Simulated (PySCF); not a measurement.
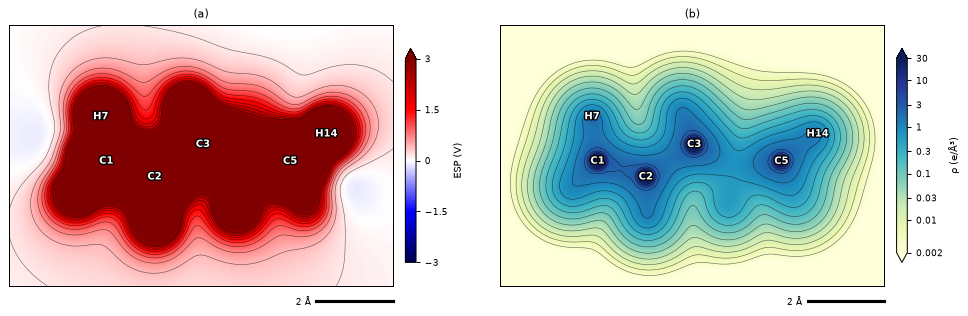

The picture shows: C₅H₉P. (a) molecular electrostatic potential; (b) total electron density on the plane of atoms C2, C1 and H7.

Geometry: GFN2-xTB, normal-mode sample at 1000 K.

Theory: PySCF, PBE0/pcSseg-1, SCF density, gas phase, non-relativistic.

```yaml
atoms:
  - { symbol: C, position_ang: [2.6007, 0.5320, 0.1298] }
  - { symbol: C, position_ang: [1.4079, 0.4257, -0.4412] }
  - { symbol: C, position_ang: [0.1322, -0.1534, 0.1539] }
  - { symbol: C, position_ang: [-0.6826, -0.8195, -0.8387] }
  - { symbol: C, position_ang: [-2.0710, -0.3537, -0.5546] }
  - { symbol: P, position_ang: [-1.3396, 0.9100, 0.7538] }
  - { symbol: H, position_ang: [2.6653, 0.1311, 1.2258] }
  - { symbol: H, position_ang: [3.4798, 0.6548, -0.6089] }
  - { symbol: H, position_ang: [1.5071, 0.5629, -1.5694] }
  - { symbol: H, position_ang: [0.4936, -0.7238, 0.9820] }
  - { symbol: H, position_ang: [-0.5156, -0.1120, -1.6752] }
  - { symbol: H, position_ang: [-0.6069, -1.8862, -1.2441] }
  - { symbol: H, position_ang: [-2.5298, 0.3960, -1.4269] }
  - { symbol: H, position_ang: [-2.9595, -1.0786, -0.1369] }
  - { symbol: H, position_ang: [-0.9191, 1.9983, -0.2289] }
```

> Describe what can be read from this map.

The plane passes through C and H nuclei. C–C (1.33 Å): ρ at the midpoint is about 2.3 e/Å³. The potential has no marked negative region in this plane.

The PBE0/pcSseg-1 NMR shielding run behind this (15 atoms in its input) took 22 s on one thread of Arm Neoverse V1, with a peak memory of 0.72 GiB. The host was shared with other jobs, which can slow a run.
